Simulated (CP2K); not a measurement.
# CH2GaNO (SMILES N#[C][GaH][OH]): a chain of runs, part 2 of 3

CP2K 2026.2.

## 3. A geometry optimisation at PM6 (run 2)

run.inp

```
&FORCE_EVAL
  METHOD QS
  &DFT
    &QS
      METHOD PM6
      EPS_DEFAULT 1.0E-10
      &SE
        &COULOMB
          CUTOFF [angstrom] 50
          RC_RANGE [angstrom] 0
        &END COULOMB
        &EXCHANGE
          CUTOFF [angstrom] 50
          RC_RANGE [angstrom] 0
        &END EXCHANGE
      &END SE
    &END QS
    &POISSON
      PERIODIC NONE
      POISSON_SOLVER ANALYTIC
    &END POISSON
    &SCF
      SCF_GUESS ATOMIC
      EPS_SCF 1.0E-06
      MAX_SCF 100
      &DIAGONALIZATION
        ALGORITHM STANDARD
      &END DIAGONALIZATION
      &MIXING
        METHOD DIRECT_P_MIXING
        ALPHA 0.4
      &END MIXING
    &END SCF
    &PRINT
      &MOMENTS
        PERIODIC F
        REFERENCE COM
        MAX_MOMENT 1
      &END MOMENTS
      &MULLIKEN OFF
      &END MULLIKEN
      &HIRSHFELD OFF
      &END HIRSHFELD
    &END PRINT
  &END DFT
  ! structure
  &SUBSYS
    ! box in angstrom
    &CELL
      ABC 13.7 12.9 13.1
      PERIODIC NONE
    &END CELL
    &COORD
      UNIT bohr
      N      2.8154255    -3.4596369     2.7192479
      C      1.8887057    -2.0354240     1.3751159
      Ga     0.3370516     0.5578849    -0.8458981
      O     -2.6653642     1.2306652     0.0093163
      H      1.8331666     1.7244696    -3.0537974
      H     -4.2636379     2.0470080    -0.0899321
    &END COORD
    &TOPOLOGY
      &CENTER_COORDINATES
      &END CENTER_COORDINATES
    &END TOPOLOGY
  &END SUBSYS
&END FORCE_EVAL

&MOTION
  &GEO_OPT
    OPTIMIZER BFGS
    MAX_ITER 100
    MAX_FORCE 4.5E-04
    RMS_FORCE 3.0E-04
  &END GEO_OPT
  ! extra output
  &PRINT
    &TRAJECTORY
      &EACH
        GEO_OPT 1
      &END EACH
    &END TRAJECTORY
    &FORCES ON
      &EACH
        GEO_OPT 1
      &END EACH
    &END FORCES
    &RESTART OFF
    &END RESTART
    &RESTART_HISTORY OFF
    &END RESTART_HISTORY
  &END PRINT
&END MOTION

&GLOBAL
  PROJECT_NAME run
  RUN_TYPE GEO_OPT
  PRINT_LEVEL LOW
&END GLOBAL
```

Started as:

```
$ OMP_NUM_THREADS=1 cp2k.psmp run.inp > run.out
```

The log of the run:

```text
CP2K| version string:                                       CP2K version 2026.2
 CP2K| Input file name                                                   run.inp

 GLOBAL| Basis set file name                                           BASIS_SET
 GLOBAL| Potential file name                                           POTENTIAL
 GLOBAL| Coordinate file name                                      __STD_INPUT__
 GLOBAL| Method name                                                        CP2K
 GLOBAL| Project name                                                        run
 GLOBAL| Run type                                                        GEO_OPT
 GLOBAL| FFT library                                                       FFTW3
 GLOBAL| Diagonalization library                                       ScaLAPACK
 GLOBAL| Global print level                                                  LOW
 GLOBAL| Total number of message passing processes                             1
 GLOBAL| Number of threads for this process                                    1
 GLOBAL| CPU model name                                                  UNKNOWN

 GENERATE|  Preliminary Number of Bonds generated:                             0
 GENERATE|  Achieved consistency in connectivity generation.

                                   2008 - 2015

 SEMIEMPIRICAL|                             Coulomb Integral cutoff/taper values
 SEMIEMPIRICAL| Cutoff [a.u.]                                             94.486
 SEMIEMPIRICAL| Taper  [a.u.]                                             94.486
 SEMIEMPIRICAL| Range  [a.u.]                                              0.000

 SEMIEMPIRICAL|                            Exchange Integral cutoff/taper values
 SEMIEMPIRICAL| Cutoff [a.u.]                                             94.486
 SEMIEMPIRICAL| Taper  [a.u.]                                             94.486
 SEMIEMPIRICAL| Range  [a.u.]                                              0.000

 TOTAL NUMBERS AND MAXIMUM NUMBERS

  Total number of            - Atomic kinds:                                   5
                             - Atoms:                                          6
                             - Shell sets:                                    10
                             - Shells:                                        10
                             - Primitive Cartesian functions:                 60
                             - Cartesian basis functions:                     18
                             - Spherical basis functions:                     18

  Maximum angular momentum of the orbital basis functions:                     1

 SCF PARAMETERS         Density guess:                                    ATOMIC
                        --------------------------------------------------------
                        max_scf:                                             100
                        max_scf_history:                                       0
                        max_diis:                                              4
                        --------------------------------------------------------
                        eps_scf:                                        1.00E-06
                        eps_scf_history:                                0.00E+00
                        eps_diis:                                       1.00E-01
                        eps_eigval:                                     1.00E-05
                        --------------------------------------------------------
                        level_shift [a.u.]:                             0.000000
                        --------------------------------------------------------
                        Mixing method:                           DIRECT_P_MIXING
                        --------------------------------------------------------
                        No outer SCF

 BFGS| Use rational function optimization for step estimation:                NO
 BFGS| Use model Hessian for initial guess:                                  YES
 BFGS| Restart Hessian:                                                       NO
 BFGS| Trust radius:                                                       0.472

 *******************************************************************************
 ***                     STARTING GEOMETRY OPTIMIZATION                      ***
 ***                                   BFGS                                  ***
 *******************************************************************************

 Extrapolation method: initial_guess

 Number of electrons:                                                         20
 Number of occupied orbitals:                                                 10
 Number of molecular orbitals:                                                10

 Number of orbital functions:                                                 18
 Number of independent orbital functions:                                     18

 SCF WAVEFUNCTION OPTIMIZATION

[... 25 lines left out ...]
  Total energy [eV]:                                         -679.45342566792112
[... 14 lines left out ...]
 OPT| Total energy [hartree]                                      -24.9694550358
[... 46 lines left out ...]
 SE_DIPOLE| Moment [a.u.]           0.35015756      -1.14231307       1.21232017
[... 22 lines left out ...]
 OPT| Convergence limit for RMS step size                           0.0015000000
[... 27 lines left out ...]
  Step     Update method      Time    Convergence         Total energy    Change
[... 27 lines left out ...]
 SE_DIPOLE| Moment [Debye]          0.60999935      -2.87531230       3.18492308
[... 22 lines left out ...]
 OPT| RMS step size is converged                                              NO
[... 40 lines left out ...]
  *** SCF run converged in    11 steps ***
[... 14 lines left out ...]
 SE_DIPOLE| Derivative [a.u.]       0.00000000       0.00000000       0.00000000
[... 24 lines left out ...]
 OPT| Convergence limit for maximum gradient                        0.0004500000
[... 44 lines left out ...]
  Total energy [eV]:                                         -679.86123997039908
[... 14 lines left out ...]
 OPT| Total energy [hartree]                                      -24.9844419363
[... 18 lines left out ...]
 OPT| Maximum gradient is converged                                           NO
[... 48 lines left out ...]
  Heat of formation [kcal/mol]:                               -15.93776696063033
[... 21 lines left out ...]
 OPT| Convergence limit for maximum step size                       0.0030000000
[... 11 lines left out ...]
 OPT| Convergence limit for RMS gradient                            0.0003000000
[... 49 lines left out ...]
 SE_DIPOLE| Dipole type                                             non-periodic
[... 20 lines left out ...]
 OPT| Maximum step size is converged                                          NO
[... 11 lines left out ...]
 OPT| RMS gradient is converged                                               NO
[... 47 lines left out ...]
 SE_DIPOLE| Moment [a.u.]           0.14138399      -1.27029716       1.46219171
[... 22 lines left out ...]
 OPT| Convergence limit for RMS step size                           0.0015000000
[... 27 lines left out ...]
  Step     Update method      Time    Convergence         Total energy    Change
[... 26 lines left out ...]
 SE_DIPOLE| Moment [Debye]          0.36308333      -3.22067040       3.70513965
[... 22 lines left out ...]
 OPT| RMS step size is converged                                              NO
[... 39 lines left out ...]
  *** SCF run converged in    10 steps ***
[... 14 lines left out ...]
 SE_DIPOLE| Derivative [a.u.]       0.00000000       0.00000000       0.00000000
[... 24 lines left out ...]
 OPT| Convergence limit for maximum gradient                        0.0004500000
[... 42 lines left out ...]
  Total energy [eV]:                                         -679.91103464182061
[... 14 lines left out ...]
 OPT| Total energy [hartree]                                      -24.9862718569
[... 18 lines left out ...]
 OPT| Maximum gradient is converged                                           NO
[... 44 lines left out ...]
  Heat of formation [kcal/mol]:                               -16.20370952269841
[... 21 lines left out ...]
 OPT| Convergence limit for maximum step size                       0.0030000000
[... 11 lines left out ...]
 OPT| Convergence limit for RMS gradient                            0.0003000000
[... 43 lines left out ...]
 SE_DIPOLE| Dipole type                                             non-periodic
[... 20 lines left out ...]
 OPT| Maximum step size is converged                                          NO
[... 11 lines left out ...]
 OPT| RMS gradient is converged                                              YES
[... 43 lines left out ...]
 SE_DIPOLE| Moment [a.u.]           0.14154603      -1.25001781       1.43666174
[... 22 lines left out ...]
 OPT| Convergence limit for RMS step size                           0.0015000000
[... 27 lines left out ...]
  Step     Update method      Time    Convergence         Total energy    Change
[... 25 lines left out ...]
 SE_DIPOLE| Moment [Debye]          0.36832794      -3.18019179       3.65037084
[... 22 lines left out ...]
 OPT| RMS step size is converged                                              NO
[... 36 lines left out ...]
  *** SCF run converged in     7 steps ***
[... 6 lines left out ...]
  Total energy [eV]:                                         -679.91188750575623

  Atomic reference energy [eV]:                               679.20885850962236
  Heat of formation [kcal/mol]:                               -16.21223507704937

 SE_DIPOLE| Dipole type                                             non-periodic
 SE_DIPOLE| Moment [a.u.]           0.14627535      -1.25151959       1.43583579
 SE_DIPOLE| Moment [Debye]          0.37179483      -3.18104519       3.64953020
 SE_DIPOLE| Derivative [a.u.]       0.00000000       0.00000000       0.00000000

 ENERGY| Total FORCE_EVAL ( QS ) energy [hartree]            -24.986303199055683

 OPT| **************************************************************************
 OPT| Step number                                                             15
 OPT| Optimization method                                                   BFGS
 OPT| Total energy [hartree]                                      -24.9863031991
 OPT| Effective energy change [hartree]                            -0.0000002047
 OPT| Predicted energy change [hartree]                            -0.0000001802
 OPT| Scaling factor                                                0.0000000000
 OPT| Step size                                                     0.0012244343
 OPT| Trust radius                                                  0.4724315332
 OPT| Decrease in energy                                                     YES
 OPT| Used time [s]                                                        0.015
 OPT|
 OPT| Maximum step size                                             0.0012244343
 OPT| Convergence limit for maximum step size                       0.0030000000
 OPT| Maximum step size is converged                                         YES
 OPT|
 OPT| RMS step size                                                 0.0004849483
 OPT| Convergence limit for RMS step size                           0.0015000000
 OPT| RMS step size is converged                                             YES
 OPT|
 OPT| Maximum gradient                                              0.0000473405
 OPT| Convergence limit for maximum gradient                        0.0004500000
 OPT| Maximum gradient is converged                                          YES
 OPT|
 OPT| RMS gradient                                                  0.0000179791
 OPT| Convergence limit for RMS gradient                            0.0003000000
 OPT| RMS gradient is converged                                              YES
 OPT| **************************************************************************
 OPT| Estimated peak process memory after this step [MiB]                    139

 *******************************************************************************
 ***                    GEOMETRY OPTIMIZATION COMPLETED                      ***
 *******************************************************************************

 write_final_structure: Optimization converged, writing XYZ file gladly:
  run-FINAL-1_15.xyz

 write_final_structure: Optimization converged, writing CIF file gladly:
  run-FINAL-1_15.cif

 write_final_structure: Done!

                    Reevaluating energy at the minimum

 Extrapolation method: ASPC

 Number of electrons:                                                         20
 Number of occupied orbitals:                                                 10
 Number of molecular orbitals:                                                10

 Number of orbital functions:                                                 18
 Number of independent orbital functions:                                     18

 SCF WAVEFUNCTION OPTIMIZATION

  Step     Update method      Time    Convergence         Total energy    Change
  ------------------------------------------------------------------------------
     1 P_Mix/Diag. 0.40E+00    0.0     0.00010251       -24.9863031471 -2.50E+01
     2 P_Mix/Diag. 0.40E+00    0.0     0.00007720       -24.9863031610 -1.39E-08
     3 DIIS/Diag.  0.73E-05    0.0     0.00009924       -24.9863031719 -1.10E-08
     4 DIIS/Diag.  0.37E-05    0.0     0.00000797       -24.9863031988 -2.69E-08
     5 DIIS/Diag.  0.56E-05    0.0     0.00002090       -24.9863031984  3.57E-10
     6 DIIS/Diag.  0.99E-06    0.0     0.00000376       -24.9863031990 -6.09E-10
     7 DIIS/Diag.  0.27E-06    0.0     0.00000087       -24.9863031991 -1.34E-11

  *** SCF run converged in     7 steps ***

  Core-core repulsion energy [eV]:                            879.67196956296618
  Core Hamiltonian energy [eV]:                             -1111.23623277540355
  Two-electron integral energy [eV]:                         -896.69524858669581
  Electronic energy [eV]:                                   -1559.58385706875129

  Total energy [eV]:                                         -679.91188750578522

  Atomic reference energy [eV]:                               679.20885850962236
  Heat of formation [kcal/mol]:                               -16.21223507771818

 SE_DIPOLE| Dipole type                                             non-periodic
 SE_DIPOLE| Moment [a.u.]           0.14627610      -1.25151964       1.43583544
 SE_DIPOLE| Moment [Debye]          0.37179672      -3.18104533       3.64952932
 SE_DIPOLE| Derivative [a.u.]       0.00000000       0.00000000       0.00000000

 ENERGY| Total FORCE_EVAL ( QS ) energy [hartree]            -24.986303199054966

 MEMORY| Estimated peak process memory [MiB]                                 139

 -------------------------------------------------------------------------------
 -                                                                             -
 -                                T I M I N G                                  -
 -                                                                             -
 -------------------------------------------------------------------------------
 SUBROUTINE                       CALLS  ASD         SELF TIME        TOTAL TIME
                                MAXIMUM       AVERAGE  MAXIMUM  AVERAGE  MAXIMUM
 CP2K                                 1  1.0    0.003    0.003    0.336    0.336
 cp_geo_opt                           1  2.0    0.000    0.000    0.326    0.326
 geoopt_bfgs                          1  3.0    0.003    0.003    0.326    0.326
 cp_eval_at                          17  4.0    0.002    0.002    0.314    0.314
 qs_forces                           16  5.0    0.001    0.001    0.298    0.298
 qs_energies                         17  5.9    0.001    0.001    0.286    0.286
 scf_env_do_scf                      17  6.9    0.000    0.000    0.250    0.250
 scf_env_do_scf_inner_loop          179  8.0    0.009    0.009    0.249    0.249
 qs_scf_new_mos                     179  9.0    0.002    0.002    0.163    0.163
 calculate_dm_sparse                195 10.0    0.000    0.000    0.104    0.104
 cp_dbcsr_plus_fm_fm_t              195 11.0    0.002    0.002    0.103    0.103
 dbcsr_multiply_generic             195 12.0    0.006    0.006    0.083    0.083
 rebuild_ks_matrix                  195  9.7    0.000    0.000    0.066    0.066
 build_se_fock_matrix               195 10.7    0.002    0.002    0.066    0.066
 qs_ks_update_qs_env                179  9.0    0.001    0.001    0.060    0.060
 -------------------------------------------------------------------------------

 -------------------------------------------------------------------------------
```

Run time: 0.7 s. Hardware: 1 thread of Arm Neoverse N1, shared host; peak memory 0.14 GiB.

Steps, from the record of the run:

```csv
step,energy from the first frame kept (eV),largest force (eV/Å)
1,0.0000,1.8828
2,-0.0607,0.9604
3,-0.1364,0.6456
4,-0.1308,1.0504
5,-0.1695,0.3301
6,-0.1753,0.1940
7,-0.1784,0.1373
8,-0.1790,0.1305
9,-0.1802,0.1370
10,-0.1806,0.1039
11,-0.1811,0.0333
12,-0.1813,0.0396
13,-0.1814,0.0380
14,-0.1814,0.0165
15,-0.1814,0.0028
16,-0.1814,0.0028
```

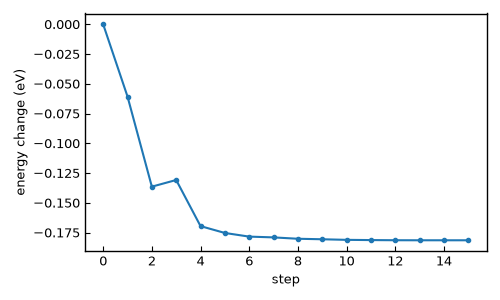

Energy along the run.

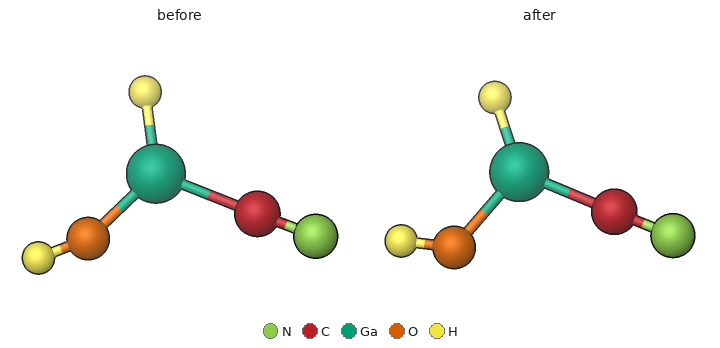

Before and after, at one scale.

After the run. Bond lengths: N1–C2 1.153 Å, C2–Ga3 1.879 Å, Ga3–O4 1.801 Å, Ga3–H5 1.473 Å, O4–H6 0.959 Å. Angles: N1–C2–Ga3 179.5°, C2–Ga3–O4 105.4°, C2–Ga3–H5 132.2°, O4–Ga3–H5 122.5°, Ga3–O4–H6 121.4°.

(Part 2 of 3 ends here.)
